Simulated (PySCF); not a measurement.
Frequency calculation, with input and output: WOF₂

The run: frequency calculation of WOF₂. Method and program: RKS-based PBE0, W def2-TZVP with ECP60, O def2-TZVP, F def2-TZVP; non-relativistic Hamiltonian with a scalar-relativistic core potential; density fitting (PySCF 2.14.0).

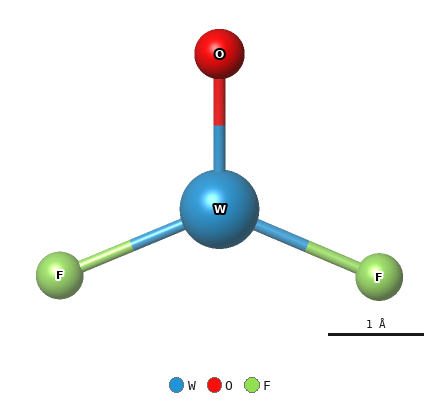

Fig. 1: The structure (ball-and-stick view, seen at a tilt). Sticks mark near contacts. Bond lengths as drawn: F–W 1.83 Å and O–W 1.67 Å.

### Input file
```python
from pyscf import gto, scf, dft
mol = gto.M(atom='''
W     -0.005778     0.000000     0.000000
O     -1.675565     0.000001     0.000000
F      0.717236    -1.682257     0.000000
F      0.717239     1.682256     0.000000''',
    basis={'W': 'def2-TZVP', 'O': 'def2-TZVP', 'F': 'def2-TZVP'},
    ecp={'W': 'def2-TZVP'},
    charge=0, spin=0)
mf = dft.RKS(mol, xc='PBE0')
mf.grids.atom_grid = (75, 302)
aux = {'W': 'def2-universal-JKFIT', 'O': 'def2-universal-JKFIT', 'F': 'def2-universal-JKFIT'}
mf = mf.density_fit(auxbasis=aux)
mf.conv_tol = 1e-09
mf.diis_space = 10
mf.max_cycle = 60
mf.verbose = 4
mf.kernel()
```

The script is an equivalent of the set-up of the self-consistent field. The run itself was carried out by a driver, which started from the orbitals of the step before it where there was one and computed the further properties.

Command:
```bash
OMP_NUM_THREADS=4 python axn.py task.json out
```

### Log
```
init E= -341.968755989644
  HOMO = -0.252220516893018  LUMO = -0.121493098549092  gap/eV = 3.55727
cycle= 1 E= -341.96875598964  delta_E= 4.09e-12  |g|= 5.17e-06  |ddm|= 3.86e-06
  HOMO = -0.252220500711378  LUMO = -0.121493143867276  gap/eV = 3.55727
Extra cycle  E= -341.968755989602  delta_E= 3.87e-11  |g|= 1.52e-05  |ddm|= 9.27e-06
converged SCF energy = -341.968755989602
```

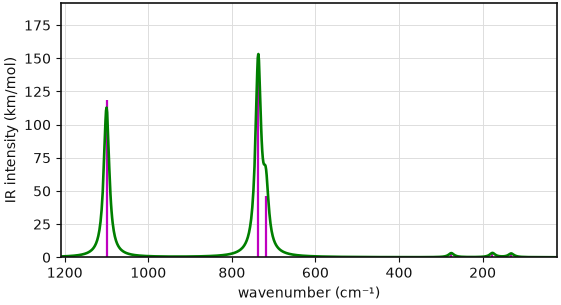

Fig. 2: Harmonic infrared spectrum, unscaled: sticks (degenerate modes added up, dark ones marked on the axis) with a Lorentzian envelope of 16 cm⁻¹ full width, scaled to the tallest stick. 6 modes from 131 to 1100 cm⁻¹, none imaginary. The strongest line is at 737 cm⁻¹ (153 km/mol). All modes, in cm⁻¹ (km/mol): 131 (2.9), 176 (3.3), 275 (3.2), 719 (46), 737 (153), 1100 (118).

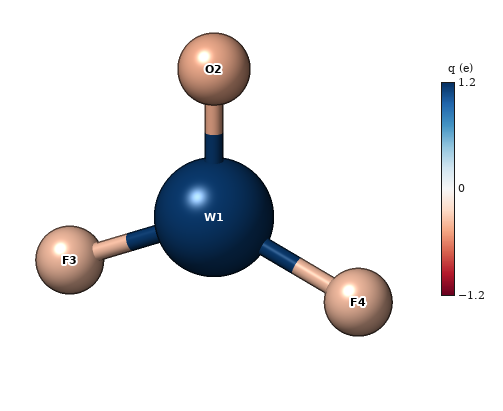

Fig. 3: Mulliken charges, as the colour of each atom (ball-and-stick view, seen at a tilt; atoms are numbered from 1 in the order of the input). By element: W +1.14, O −0.42 and F −0.36 e.

### Summary

| quantity | value |
| --- | --- |
| outcome | converged |
| total energy | −341.968756 hartree |
| HOMO | −6.86 eV |
| LUMO | −3.31 eV |
| zero-point energy | 0.007149 hartree |
| dipole moment | 1.45 D |
| wavenumbers, lowest and highest | 131 and 1100 cm⁻¹ |
| hardware | 4 threads of Arm Neoverse V1, 24 GiB of memory available, shared host |
| wall time | 49 s (CPU time 2.5 min) |
| peak memory | 1.4 GiB |
